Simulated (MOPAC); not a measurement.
# CIBrF2 (SMILES FC(F)(Br)I) at PM6

Aim: the vertical ionisation energy of CIBrF2 at PM6, from 2 runs. 

The results are computed with MOPAC 23.2.5.

16 further runs of the same task are left out: 1 that didn't finish, 15 set aside as unsound or not needed.

## Step 1: The structure to begin with

CIBrF2 has 5 atoms, charge 0, and is taken as a singlet. As SMILES, `FC(F)(Br)I`. The shape was relaxed beforehand at PM6.

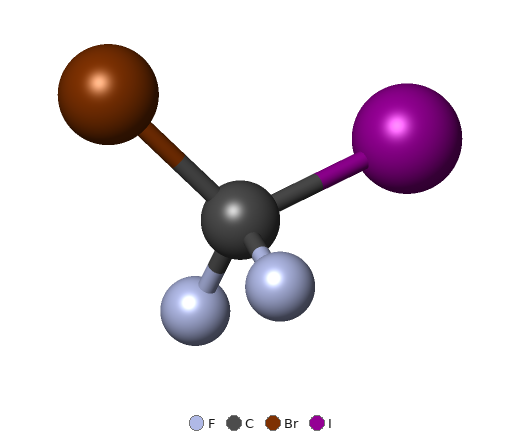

Viewed from a chosen angle; fluorine light blue, carbon dark grey, bromine brown, iodine purple.

## Step 2: The harmonic vibrations at PM6

cbrf2i.mop reads:

```
THERMO(298,398,100) FORCE PM6 AUX(PRECISION=6) T=10M THREADS=1
CBrF2I, PM6

F -1.160181 1 0.777161 1 -0.021680 1
C -0.090901 1 -0.027230 1 0.072082 1
F -0.020701 1 -0.270658 1 1.389265 1
Br -0.320146 1 -1.689070 1 -0.976577 1
I 1.658143 1 1.138060 1 -0.474523 1
```

Command:

```bash
$ mopac cbrf2i.mop
```

cbrf2i.out:

```text
MOPAC v23.2.5
PM6 CALCULATION RESULTS
[...]
           Empirical Formula: C F2 Br I  =     5 atoms
      MOLECULAR POINT GROUP   :   Cs
[...]
 DIPOLE           X         Y         Z       TOTAL
 POINT-CHG.     0.414    -0.517    -0.480     0.818
 HYBRID         0.106    -0.133     0.014     0.171
 SUM            0.520    -0.650    -0.466     0.954
          GRADIENT NORM =   0.05992
[...]
          ZERO POINT ENERGY       7.053 KCAL/MOL
[...]
 FREQUENCY           107.07         C 2 -- Br4         +14.8% (205.8%)     15.4%
[...]
 FREQUENCY           191.33         F 1 -- F 3         +17.2% (144.3%)      0.0%
[...]
 FREQUENCY           583.05         F 1 -- F 3         +19.8% (108.3%)    100.0%
[...]
 FREQUENCY           719.15         C 2 -- Br4         +25.5% ( 96.7%)     71.9%
[...]
 FREQUENCY          1199.27         C 2 -- F 3         +24.9% ( 81.6%)     71.8%
[...]
 FREQUENCY          1246.22         C 2 -- F 3         +26.5% ( 85.8%)     80.6%
[...]
   TEMP. (K)   PARTITION FUNCTION   H.O.F.    ENTHALPY  HEAT CAPACITY ENTROPY
                                   KCAL/MOL   CAL/MOLE    CAL/K/MOL  CAL/K/MOL
 298.00  VIB.     0.1055D+02                  1807.9303    11.0716    10.7481
         ROT.     0.6893D+06                   888.2803     2.9808    29.6957
         INT.     0.7269D+07                  2696.2106    14.0525    40.4438
         TRA.     0.3979D+28                  1480.4672     4.9680    42.5273
         TOT.                      -72.787    4176.6778    19.0205    82.9711
 298.00  VIB.     0.1055D+02                  1807.9303    11.0716    10.7481
         ROT.     0.6893D+06                   888.2803     2.9808    29.6957
[...]
           FORCE CONSTANT IN CARTESIAN COORDINATES (Millidynes/A)
    ATOM   CHEMICAL       X               Y               Z
   NUMBER   SYMBOL  FORCE CONSTANT  FORCE CONSTANT  FORCE CONSTANT
      1       F        7.367244        0.984498        0.585120
      2       C        7.077105        6.863306        3.442607
      3       F        1.473119        6.878628        0.585114
      4      Br        0.726457        0.957971        1.873373
      5       I        0.344226        0.459265        1.792108
[...]
 * JOB ENDED NORMALLY *
[...]
```

Run time: 0.3 s. Hardware: 1 thread of Intel Xeon Platinum 8259CL at 2.50GHz (Skylake/Cascade Lake), shared host.

## Step 3: The doublet cation: a single-point energy at PM6

run.mop reads:

```
DISP UHF DOUBLET CHARGE=1 1SCF PM6 AUX(PRECISION=9) THREADS=1
job CBrF2I

F     -1.160181 1     0.777161 1    -0.021680 1
C     -0.090901 1    -0.027230 1     0.072082 1
F     -0.020701 1    -0.270658 1     1.389265 1
Br    -0.320146 1    -1.689070 1    -0.976577 1
I      1.658143 1     1.138060 1    -0.474523 1
```

Command:

```bash
$ mopac run.mop
```

run.out, cut to the lines that bear on the results:

```text
MOPAC v23.2.5
PM6 CALCULATION RESULTS
[...]
           Empirical Formula: C F2 Br I  =     5 atoms
      MOLECULAR POINT GROUP   :   Cs
[...]
     SCF FIELD WAS ACHIEVED
[...]
                              SUM =        159.52326 KCAL/MOL = FINAL HEAT OF FORMATION
          TOTAL ENERGY            =      -1531.00367 EV
          ELECTRONIC ENERGY       =      -3676.17048 EV
          CORE-CORE REPULSION     =       2145.16681 EV
          COSMO AREA              =        129.52 SQUARE ANGSTROMS
          COSMO VOLUME            =        122.43 CUBIC ANGSTROMS
          IONIZATION POTENTIAL    =         16.104541 EV
          ALPHA SOMO LUMO (EV)    =        -16.202 -8.365
          BETA  SOMO LUMO (EV)    =        -16.105 -9.486
          NO. OF ALPHA ELECTRONS  =         16
          NO. OF BETA  ELECTRONS  =         15
          MOLECULAR WEIGHT        =        256.8163         POINT GROUP:  Cs
[...]
                             CARTESIAN COORDINATES
   1    F       -1.160181000     0.777161000    -0.021680000
   2    C       -0.090901000    -0.027230000     0.072082000
   3    F       -0.020701000    -0.270658000     1.389265000
   4   Br       -0.320146000    -1.689070000    -0.976577000
   5    I        1.658143000     1.138060000    -0.474523000
           Empirical Formula: C F2 Br I  =     5 atoms
      MOLECULAR POINT GROUP   :   Cs
[...]
              NET ATOMIC CHARGES AND DIPOLE CONTRIBUTIONS
  ATOM NO.   TYPE          CHARGE      No. of ELECS.   s-Pop       p-Pop       d-Pop
    1          F          -0.048555        7.0486     1.97304     5.07552
    2          C           0.292404        3.7076     1.21481     2.49278
    3          F          -0.048606        7.0486     1.97303     5.07557
    4         Br           0.158568        6.8414     1.99060     4.84326     0.00757
    5          I           0.646188        6.3538     1.97726     4.37047     0.00609
 DIPOLE           X         Y         Z       TOTAL
 POINT-CHG.     2.033     1.739    -0.351     2.698
 HYBRID         0.349     0.171    -0.154     0.418
 SUM            2.382     1.910    -0.505     3.095
[...]
                    (S**2)  =    0.826696
[...]
 * JOB ENDED NORMALLY *
[...]
```

Wall time 0.08 s (1 thread of Intel Xeon Platinum 8259CL at 2.50GHz (Skylake/Cascade Lake), shared host).

## Step 4: Outcome

At PM6:

| quantity | value |
| --- | --- |
| run 2, PM6: heat of formation | -72.8 kcal/mol |
| run 2, PM6: lowest harmonic wavenumber | 107 cm⁻¹ |
| run 2, PM6: highest harmonic wavenumber | 1246 cm⁻¹ |
| run 2, PM6: zero-point energy | 29.5 kJ/mol |
| doublet cation: total energy | -56.26335 Eh |
| doublet cation: HOMO energy (over α and β) | -16.11 eV |
| doublet cation: LUMO energy (over α and β) | -9.49 eV |
| doublet cation: heat of formation | 159.5 kcal/mol |
| doublet cation: ⟨S²⟩ | 0.827 |
| vertical ionisation energy (to the doublet cation) | 10.074 eV |

What this shows: The vertical ionisation energy comes to 10.07 eV (232 kcal/mol). All 9 modes (run 2, PM6) are real, so the shape is a minimum at this level.
